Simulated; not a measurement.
System: MgO, space group P6_3mc (No. 186) (cell built by us, not taken from a database).

The given structure:
```yaml
crystal:
  lattice:
    - [3.22245, 0.00000, 0.00000]
    - [-1.61123, 2.79073, 0.00000]
    - [0.00000, 0.00000, 5.16533]
  atoms:
    - { symbol: Mg, position: [0.33333, 0.66667, 0.99609] }
    - { symbol: Mg, position: [0.66667, 0.33333, 0.49609] }
    - { symbol: O, position: [0.33333, 0.66667, 0.37891] }
    - { symbol: O, position: [0.66667, 0.33333, 0.87891] }
```

How it was computed, with an electronic-structure code: Born effective charges by linear response at the zone centre, in units of the proton charge, Cartesian axes of the given cell; DFT, r2SCAN, plane waves, PAW. Level: r2SCAN, no spin polarisation.

```tsv
setting	value
periodic directions	3
potentials	PAW
wave cutoff	500 eV
k mesh	9×9×4
```

What does the calculation give for the mean Born effective charge of each atom? The cases: Mg 1; Mg 2; O 1; O 2.

All are equal in size, 1.83 e, and the charges add up to 0.00 e. The diagonal components of each atom differ by at most 0.07 e.

```tsv
atom	mean Born effective charge (e)	Born charge xx (e)	Born charge zz (e)
Mg 1	1.826	1.801	1.876
Mg 2	1.826	1.801	1.876
O 1	-1.826	-1.801	-1.876
O 2	-1.826	-1.801	-1.876
```

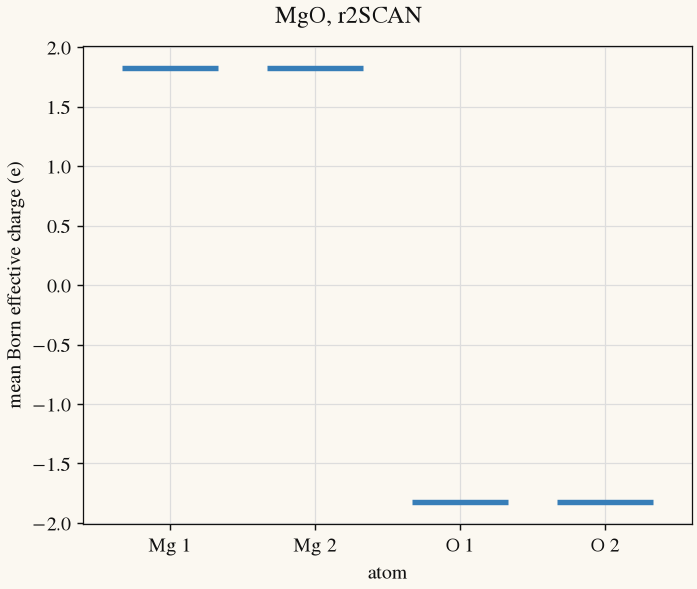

Timing: the run behind this (4 atoms in its input) took 66 s (wall time) on 2 threads of AMD EPYC 7R13 (Zen 3), with a peak memory of 1 GiB. The command was `dft run input.yaml --threads 2 --pin off --max-ram 29491MiB --backend cpu --events-out ev --progress --plain --runs-dir out`. The host was shared, and the program was a development build.
